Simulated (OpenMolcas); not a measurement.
**A workflow on C4H3NO4Re (Re(CO)4(NH3))**

Wanted: a series of 10 runs (ROHF/ANO-RCC-MB, CASSCF(7,5)/ANO-RCC-VDZ, CASPT2[IPEA 0](7,5)/ANO-RCC-VDZ, SC-NEVPT2(7,5)/ANO-RCC-VDZ, MC-PDFT[ftBLYP](7,5)/ANO-RCC-VDZ) of C4H3NO4Re. 

The results are computed with OpenMolcas 26.06.

1 further run of the same task is left out (set aside as unsound or not needed).

### Step 1. Starting point

C4H3NO4Re: 13 atoms, total charge 0, spin state doublet. SMILES: `[NH3]->[Re](<-[C-]#[O+])(<-[C-]#[O+])(<-[C-]#[O+])<-[C-]#[O+]`. The shape comes from GFN2-xTB, which is rough for such elements, and wasn't checked as a minimum.

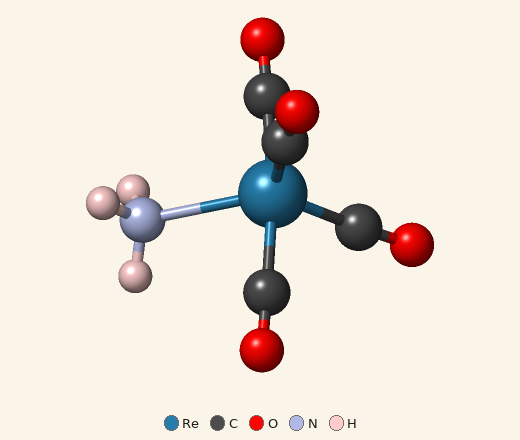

The structure, seen from a chosen angle (rhenium blue, carbon dark grey, oxygen red, nitrogen light blue, hydrogen pink).

### Step 2. A single-point energy at ROHF/ANO-RCC-MB (DKH2) (run 1)

The input, step1.inp:

```
&GATEWAY
BasisSet
Re.ANO-RCC-MB....
Re1 -0.464040 -0.006650 0.228340 angstrom
End of Basis
BasisSet
C.ANO-RCC-MB....
C2 -0.472540 -0.036320 2.202260 angstrom
C8 -0.392980 1.951830 0.198230 angstrom
C10 -2.102320 -0.003840 -0.870520 angstrom
C12 -0.360100 -1.961980 0.139300 angstrom
End of Basis
BasisSet
O.ANO-RCC-MB....
O3 -0.572270 -0.054920 3.347480 angstrom
O9 -0.329760 3.093360 0.163630 angstrom
O11 -3.103570 -0.003210 -1.436220 angstrom
O13 -0.279320 -3.100790 0.070150 angstrom
End of Basis
BasisSet
N.ANO-RCC-MB....
N4 1.779060 0.027570 -0.888170 angstrom
End of Basis
BasisSet
H.ANO-RCC-MB....
H5 1.666390 -0.014850 -1.898940 angstrom
H6 2.342320 -0.768180 -0.596110 angstrom
H7 2.289130 0.877980 -0.659420 angstrom
End of Basis
&SEWARD
Relativistic = R02E00
&SCF
UHF
Spin = 2
PrOrbitals = 1 1
&RASSCF
FileOrb = $Project.UnaOrb
Spin = 2
Nactel = 1 0 0
Inactive = 70
Ras2 = 1
OutOrbitals = Canonical
OrbListing = Few
```

On the command line:

```bash
export MOLCAS_MEM=1860
pymolcas step1.inp > step1.log
```

Log, cut to the lines that bear on the results:

```text
--- Start Module: gateway ---
[...]
--- Stop Module: gateway /rc=_RC_ALL_IS_WELL_ ---
[...]
      Basis functions           91
[...]
--- Start Module: scf ---
[...]
       Convergence after  29 Iterations
[...]
::    Total SCF energy                             -17183.4106059250
[...]
      Total spin, S                                     0.5367324379
[...]
--- Stop Module: scf /rc=_RC_ALL_IS_WELL_ ---
[...]
--- Start Module: rasscf ---
[...]
      Number of active orbitals                  1
[...]
      Spin quantum number                      0.5
[...]
      Active orbitals                            1
[...]
      Number of CSFs                             1
[...]
      Number of root(s) required                 1
[...]
      Convergence after 26 iterations
[...]
      printout of CI-coefficients larger than  0.05 for root  1
      energy=  -17183.406384
      conf/sym  1     Coeff  Weight
             1  u   1.00000 1.00000
      Natural orbitals and occupation numbers for root  1
      sym 1:   1.000000
      ************************************************************************************************************************
      *                                                    Final results                                                     *
[...]
::    RASSCF root number  1 Total energy: -17183.40638422
[...]
      Total electronic charge=  141.000000
      Total            charge=   -0.000000
[...]
      Dipole Moment (debye):
      Origin of the operator (angstrom)=   -0.5189   -0.0076    0.2577
                   X=  7.3269E+00               Y=  1.1623E-01               Z= -4.1118E+00           Total=  8.4026E+00
      Quadrupole Moment (debye*angstrom):
[...]
--- Stop Module: rasscf /rc=_RC_ALL_IS_WELL_ ---
[...]
```

It took 77 s on 1 thread of Arm Neoverse V2, shared host; peak memory 0.53 GiB.

### Step 3. The excited states at CASSCF(7,5)/ANO-RCC-VDZ (DKH2, RICD fitting, 10 states averaged) (run 2)

The input, step2.input:

```
&GATEWAY
BasisSet
Re.ANO-RCC-MB....
Re1 -0.464040 -0.006650 0.228340 angstrom
End of Basis
BasisSet
C.ANO-RCC-MB....
C2 -0.472540 -0.036320 2.202260 angstrom
C8 -0.392980 1.951830 0.198230 angstrom
C10 -2.102320 -0.003840 -0.870520 angstrom
C12 -0.360100 -1.961980 0.139300 angstrom
End of Basis
BasisSet
O.ANO-RCC-MB....
O3 -0.572270 -0.054920 3.347480 angstrom
O9 -0.329760 3.093360 0.163630 angstrom
O11 -3.103570 -0.003210 -1.436220 angstrom
O13 -0.279320 -3.100790 0.070150 angstrom
End of Basis
BasisSet
N.ANO-RCC-MB....
N4 1.779060 0.027570 -0.888170 angstrom
End of Basis
BasisSet
H.ANO-RCC-MB....
H5 1.666390 -0.014850 -1.898940 angstrom
H6 2.342320 -0.768180 -0.596110 angstrom
H7 2.289130 0.877980 -0.659420 angstrom
End of Basis
&SEWARD
Relativistic=R02E00
&RASSCF
FileOrb=$CurrDir/step1.RasOrb
Alter=1
1 72 80
Spin=2
Nactel=7 0 0
Inactive=67
Ras2=5
CIRoot=10 10 1
OrbListing=Nothing
>>> COPY $Project.RunFile RUNFIL1
>>> COPY $Project.RasOrb INPORB
&GATEWAY
BasisSet
Re.ANO-RCC-VDZ....
Re1 -0.464040 -0.006650 0.228340 angstrom
End of Basis
BasisSet
C.ANO-RCC-VDZ....
C2 -0.472540 -0.036320 2.202260 angstrom
C8 -0.392980 1.951830 0.198230 angstrom
C10 -2.102320 -0.003840 -0.870520 angstrom
C12 -0.360100 -1.961980 0.139300 angstrom
End of Basis
BasisSet
O.ANO-RCC-VDZ....
O3 -0.572270 -0.054920 3.347480 angstrom
O9 -0.329760 3.093360 0.163630 angstrom
O11 -3.103570 -0.003210 -1.436220 angstrom
O13 -0.279320 -3.100790 0.070150 angstrom
End of Basis
BasisSet
N.ANO-RCC-VDZ....
N4 1.779060 0.027570 -0.888170 angstrom
End of Basis
BasisSet
H.ANO-RCC-VDZ....
H5 1.666390 -0.014850 -1.898940 angstrom
H6 2.342320 -0.768180 -0.596110 angstrom
H7 2.289130 0.877980 -0.659420 angstrom
End of Basis
RICD
&SEWARD
Relativistic=R02E00
>>> COPY $Project.RunFile RUNFIL2
&EXPBAS
&RASSCF
FileOrb=$Project.ExpOrb
Spin=2
Nactel=7 0 0
Inactive=67
Ras2=5
CIRoot=10 10 1
OrbListing=Few
OrbAppear=Compact
```

On the command line:

```bash
export MOLCAS_MEM=1860
pymolcas step2.input > step2.log
```

Log:

```text
--- Start Module: gateway ---

                                              &GATEWAY

                       available to each process: 1.9 GB of memory, 1 thread

++    Symmetry information:
      ---------------------

                    Character Table for C1

                             E
                    a        1  x, y, xy, Rz, z, xz, Ry, yz, Rx, I
--

++    Basis set information:
      ----------------------

      Basis set label: RE.ANO-RCC...6S5P3D1F.

      Electronic valence basis set:
      ------------------
      Associated Effective Charge  75.000000 au
      Associated Actual Charge     75.000000 au
      Nuclear Model: Point charge

      Shell  nPrim  nBasis  Cartesian Spherical Contaminant
         s      24       6        X
         p      21       5        X
         d      15       3                 X
         f      11       1                 X

      Basis set label: C.ANO-RCC...2S1P.

      Electronic valence basis set:
      ------------------
      Associated Effective Charge   6.000000 au
      Associated Actual Charge      6.000000 au
      Nuclear Model: Point charge

      Shell  nPrim  nBasis  Cartesian Spherical Contaminant
         s      14       2        X
         p       9       1        X

      Basis set label: O.ANO-RCC...2S1P.

      Electronic valence basis set:
      ------------------
      Associated Effective Charge   8.000000 au
      Associated Actual Charge      8.000000 au
      Nuclear Model: Point charge

      Shell  nPrim  nBasis  Cartesian Spherical Contaminant
         s      14       2        X
         p       9       1        X

      Basis set label: N.ANO-RCC...2S1P.

      Electronic valence basis set:
      ------------------
      Associated Effective Charge   7.000000 au
      Associated Actual Charge      7.000000 au
      Nuclear Model: Point charge

      Shell  nPrim  nBasis  Cartesian Spherical Contaminant
         s      14       2        X
         p       9       1        X

      Basis set label: H.ANO-RCC...1S.

      Electronic valence basis set:
      ------------------
      Associated Effective Charge   1.000000 au
      Associated Actual Charge      1.000000 au
      Nuclear Model: Point charge

      Shell  nPrim  nBasis  Cartesian Spherical Contaminant
         s       8       1        X
--

++    Molecular structure info:
      -------------------------

                    ************************************************
                    **** Cartesian Coordinates / bohr, angstrom ****
                    ************************************************

     Center  Label                x              y              z                     x              y              z
        1      RE1             -0.876909      -0.012567       0.431500             -0.464040      -0.006650       0.228340
        2      C2              -0.892971      -0.068635       4.161668             -0.472540      -0.036320       2.202260
        3      C8              -0.742625       3.688424       0.374600             -0.392980       1.951830       0.198230
[... 9 lines of this table left out ...]
       13      H7               4.325829       1.659142      -1.246123              2.289130       0.877980      -0.659420

                    ***************************************
                    *    InterNuclear Distances / bohr    *
                    ***************************************

               1 RE1           2 C2            3 C8            4 C10           5 C12           6 O3
    1 RE1      0.000000
    2 C2       3.730624        0.000000
    3 C8       3.703863        5.336664        0.000000
    4 C10      3.727823        6.573209        5.307647        0.000000
[... 8 lines of this table left out ...]
   13 H7       5.716424        7.711374        5.695081        8.473689        7.492888        9.469991

               7 O9            8 O11           9 O13          10 N4           11 H5           12 H6
    7 O9       0.000000
    8 O11      8.417725        0.000000
    9 O13     11.706968        8.417354        0.000000
   10 N4       7.307274        9.284958        7.304700        0.000000
   11 H5       7.995078        9.056258        7.834078        1.923580        0.000000
   12 H6       8.989359       10.512837        6.749780        1.923235        3.117621        0.000000
   13 H7       6.666183       10.429701        9.054888        1.923157        3.117395        3.114714

              13 H7
   13 H7       0.000000

                    *******************************************
                    *    InterNuclear Distances / angstrom    *
                    *******************************************

               1 RE1           2 C2            3 C8            4 C10           5 C12           6 O3
    1 RE1      0.000000
    2 C2       1.974161        0.000000
    3 C8       1.960000        2.824041        0.000000
    4 C10      1.972679        3.478393        2.808686        0.000000
[... 8 lines of this table left out ...]
   13 H7       3.025001        4.080684        3.013707        4.484083        3.965066        5.011303

[... 82 lines left out ...]
      Nuclear repulsion energy = 1372.86480672
[... 81 lines left out ...]
      Convergence after 54 iterations
[... 11 lines left out ...]
      energy=  -17183.405108
[... 10 lines left out ...]
      energy=  -17183.380055
[... 9 lines left out ...]
      energy=  -17183.322914
[... 8 lines left out ...]
      energy=  -17183.321740
[... 8 lines left out ...]
      energy=  -17183.314470
[... 8 lines left out ...]
      energy=  -17183.313076
[... 8 lines left out ...]
      energy=  -17183.290594
[... 10 lines left out ...]
      energy=  -17183.276634
[... 8 lines left out ...]
      energy=  -17183.266453
[... 8 lines left out ...]
      energy=  -17183.247419
[... 10 lines left out ...]
      Natural orbitals and occupation numbers for root  2
[... 8 lines left out ...]
      Natural orbitals and occupation numbers for root  5
[... 8 lines left out ...]
      Natural orbitals and occupation numbers for root  8
[... 9 lines left out ...]
      *                                                    Final results                                                     *
[... 16 lines left out ...]
      Final state energy(ies):
[... 4 lines left out ...]
::    RASSCF root number  3 Total energy: -17183.32291382
[... 2 lines left out ...]
::    RASSCF root number  6 Total energy: -17183.31307576
[... 2 lines left out ...]
::    RASSCF root number  9 Total energy: -17183.26645258
[... 35 lines left out ...]
      Dipole Moment (debye):
[... 254 lines left out ...]
      Von Neumann Entropy (Root   3) =  0.87529
[... 178 lines left out ...]
      Dipole Moment (debye):
[... 256 lines left out ...]
      Von Neumann Entropy (Root   6) =  1.52083
[... 179 lines left out ...]
      Dipole Moment (debye):
[... 257 lines left out ...]
      Von Neumann Entropy (Root   9) =  1.55151
[... 179 lines left out ...]
      Dipole Moment (debye):
[... 113 lines left out ...]
      Natural orbitals for root   3 are written to the RASORB.3 file
[... 2 lines left out ...]
      Natural orbitals for root   6 are written to the RASORB.6 file
[... 2 lines left out ...]
      Natural orbitals for root   9 are written to the RASORB.9 file
[... 2 lines left out ...]
      Spin density orbitals for root   2 are written to the SPDORB.2 file
[... 2 lines left out ...]
      Spin density orbitals for root   5 are written to the SPDORB.5 file
[... 2 lines left out ...]
      Spin density orbitals for root   8 are written to the SPDORB.8 file
[... 249 lines left out ...]
      Nuclear repulsion energy = 1372.86480672
[... 78 lines left out ...]
      Convergence after 20 iterations
[... 11 lines left out ...]
      energy=  -17183.925180
[... 8 lines left out ...]
      energy=  -17183.906776
[... 7 lines left out ...]
      energy=  -17183.855580
[... 8 lines left out ...]
      energy=  -17183.847513
[... 8 lines left out ...]
      energy=  -17183.830899
[... 9 lines left out ...]
      energy=  -17183.824524
[... 8 lines left out ...]
      energy=  -17183.805614
[... 10 lines left out ...]
      energy=  -17183.796368
[... 8 lines left out ...]
      energy=  -17183.778974
[... 8 lines left out ...]
      energy=  -17183.764302
[... 10 lines left out ...]
      Natural orbitals and occupation numbers for root  2
[... 8 lines left out ...]
      Natural orbitals and occupation numbers for root  5
[... 8 lines left out ...]
      Natural orbitals and occupation numbers for root  8
[... 9 lines left out ...]
      *                                                    Final results                                                     *
[... 16 lines left out ...]
      Final state energy(ies):
[... 4 lines left out ...]
::    RASSCF root number  3 Total energy: -17183.85558040
[... 2 lines left out ...]
::    RASSCF root number  6 Total energy: -17183.82452447
[... 2 lines left out ...]
::    RASSCF root number  9 Total energy: -17183.77897427
[... 347 lines left out ...]
      Von Neumann Entropy (Root   6) =  1.50788
[... 364 lines left out ...]
      Dipole Moment (debye):
[... 446 lines left out ...]
      Von Neumann Entropy (Root   9) =  1.57288
[... 365 lines left out ...]
      Dipole Moment (debye):
[... 47 lines left out ...]
      4d2+     0.0000
      4d1+     0.0000
      4d0      0.0000
      4d1-     0.0000
      4d2-     0.0000
      5px      0.0000
      5pz      0.0000
      5py      0.0000
      6s       0.0000
      4f3+     0.0000
      4f2+     0.0000
      4f1+     0.0000
      4f0      0.0000
      4f1-     0.0000
      4f2-     0.0000
      4f3-     0.0000
      5d2+     0.0000
      5d1+     0.0000
      5d0      0.0000
      5d1-     0.0000
      5d2-     0.0000
      6px      0.0000
      6pz      0.0000
      6py      0.0000
      7s       0.0000
      5f3+     0.0000
      5f2+     0.0000
      5f1+     0.0000
      5f0      0.0000
      5f1-     0.0000
      5f2-     0.0000
      5f3-     0.0000
      6d2+     0.0000
      6d1+     0.0000
      6d0      0.0000
      6d1-     0.0000
      6d2-     0.0000
      7px      0.0000
      7pz      0.0000
      7py      0.0000
      Total    0.0168

      Total electronic spin=    1.000000
--

      LoProp population analysis for root number: 10
      -----------------------------------------------

++    LoProp analysis:
      ----------------

++    Static properties:
      ------------------

      LoProp Charges per center

                   RE1      C2       C8       C10      C12      O3       O9       O11      O13      N4
      Nuclear     75.0000   6.0000   6.0000   6.0000   6.0000   8.0000   8.0000   8.0000   8.0000   7.0000
      Electronic -74.1365  -5.8588  -5.9404  -5.8616  -6.1442  -8.2423  -8.3075  -8.2482  -8.3557  -7.5673

      Total        0.8635   0.1412   0.0596   0.1384  -0.1442  -0.2423  -0.3075  -0.2482  -0.3557  -0.5673

                   H5       H6       H7
      Nuclear      1.0000   1.0000   1.0000
      Electronic  -0.7774  -0.7791  -0.7808

      Total        0.2226   0.2209   0.2192
--

      Natural Bond Order analysis for root number: 10

++    Natural Bond Order analysis
      ---------------------------
      Based on LoProp computed density
      -------------------------------------------------------------------------------------
      Atom A       Atom B       Bond Order
      -------------------------------------------------------------------------------------
      NBO located      0.935 non-bonded electrons on atom RE1
      NBO located      0.954 non-bonded electrons on atom RE1
      NBO located      0.963 non-bonded electrons on atom RE1
      NBO located      0.977 non-bonded electrons on atom RE1
      NBO located      0.998 non-bonded electrons on atom RE1
      NBO located      1.000 non-bonded electrons on atom RE1
      NBO located      1.000 non-bonded electrons on atom RE1
      NBO located      1.000 non-bonded electrons on atom RE1
      NBO located      1.000 non-bonded electrons on atom RE1
      NBO located      1.000 non-bonded electrons on atom RE1
      NBO located      1.000 non-bonded electrons on atom RE1
      NBO located      1.000 non-bonded electrons on atom RE1
      NBO located      1.000 non-bonded electrons on atom RE1
      NBO located      1.000 non-bonded electrons on atom RE1
      NBO located      1.000 non-bonded electrons on atom RE1
      NBO located      1.000 non-bonded electrons on atom RE1
      NBO located      1.000 non-bonded electrons on atom RE1
      NBO located      1.000 non-bonded electrons on atom RE1
      NBO located      1.000 non-bonded electrons on atom RE1
      NBO located      1.000 non-bonded electrons on atom RE1
      NBO located      1.000 non-bonded electrons on atom RE1
      NBO located      1.000 non-bonded electrons on atom RE1
      NBO located      1.000 non-bonded electrons on atom RE1
      NBO located      1.000 non-bonded electrons on atom RE1
      NBO located      1.000 non-bonded electrons on atom RE1
      NBO located      1.000 non-bonded electrons on atom RE1
      NBO located      1.000 non-bonded electrons on atom RE1
      NBO located      1.000 non-bonded electrons on atom RE1
      NBO located      1.000 non-bonded electrons on atom RE1
      NBO located      1.000 non-bonded electrons on atom RE1
      NBO located      1.000 non-bonded electrons on atom RE1
      NBO located      1.000 non-bonded electrons on atom RE1
      NBO located      1.000 non-bonded electrons on atom RE1
      NBO located      1.000 non-bonded electrons on atom RE1
      NBO located      0.995 non-bonded electrons on atom C2
      NBO located      0.995 non-bonded electrons on atom C8
      NBO located      0.995 non-bonded electrons on atom C10
      NBO located      0.995 non-bonded electrons on atom C12
      NBO located      0.999 non-bonded electrons on atom O3
      NBO located      0.999 non-bonded electrons on atom O9
      NBO located      0.999 non-bonded electrons on atom O11
      NBO located      0.923 non-bonded electrons on atom O11
      NBO located      0.999 non-bonded electrons on atom O13
      NBO located      0.913 non-bonded electrons on atom O13
      NBO located      0.999 non-bonded electrons on atom N4
      The remaining   29.760 electrons are to be considered as diffuse
--

--

      Average orbitals are written to the RASORB file
      Natural orbitals for root   1 are written to the RASORB.1 file
      Natural orbitals for root   2 are written to the RASORB.2 file
      Natural orbitals for root   3 are written to the RASORB.3 file
      Natural orbitals for root   4 are written to the RASORB.4 file
      Natural orbitals for root   5 are written to the RASORB.5 file
      Natural orbitals for root   6 are written to the RASORB.6 file
      Natural orbitals for root   7 are written to the RASORB.7 file
      Natural orbitals for root   8 are written to the RASORB.8 file
      Natural orbitals for root   9 are written to the RASORB.9 file
      Natural orbitals for root  10 are written to the RASORB.10 file
      Spin density orbitals for root   1 are written to the SPDORB.1 file
      Spin density orbitals for root   2 are written to the SPDORB.2 file
      Spin density orbitals for root   3 are written to the SPDORB.3 file
      Spin density orbitals for root   4 are written to the SPDORB.4 file
      Spin density orbitals for root   5 are written to the SPDORB.5 file
      Spin density orbitals for root   6 are written to the SPDORB.6 file
      Spin density orbitals for root   7 are written to the SPDORB.7 file
      Spin density orbitals for root   8 are written to the SPDORB.8 file
      Spin density orbitals for root   9 are written to the SPDORB.9 file
      Spin density orbitals for root  10 are written to the SPDORB.10 file

--- Stop Module: rasscf /rc=_RC_ALL_IS_WELL_ ---
           step2.rasscf.molden.7 step2.rasscf.molden.8 step2.rasscf.molden.9 step2.rasscf.molden.10 step2.LoProp.molden step2.RasOrb step2.RasOrb.1 step2.RasOrb.2 step2.RasOrb.3
           step2.RasOrb.4 step2.RasOrb.5 step2.RasOrb.6 step2.RasOrb.7 step2.RasOrb.8 step2.RasOrb.9 step2.RasOrb.10 step2.rasscf.h5 step2.SpdOrb.1 step2.SpdOrb.2 step2.SpdOrb.3
           step2.SpdOrb.4 step2.SpdOrb.5 step2.SpdOrb.6 step2.SpdOrb.7 step2.SpdOrb.8 step2.SpdOrb.9 step2.SpdOrb.10 xmldump
--- Module rasscf spent 37 seconds ---

.##################.
.# Happy landing! #.
.##################.

    Timing: Wall=145.87 User=136.93 System=8.55
```

It took 2.4 min on 1 thread of Arm Neoverse V2, shared host; peak memory 0.61 GiB.

The roots found:

```tsv
excited state	energy (eV)
1	0.501
2	1.894
3	2.113
4	2.566
5	2.739
6	3.254
7	3.505
8	3.978
9	4.378
```

Runs 3 to 6 aren't shown in full; the table further down has their settings and results.

(Part 1 of 2 ends here.)
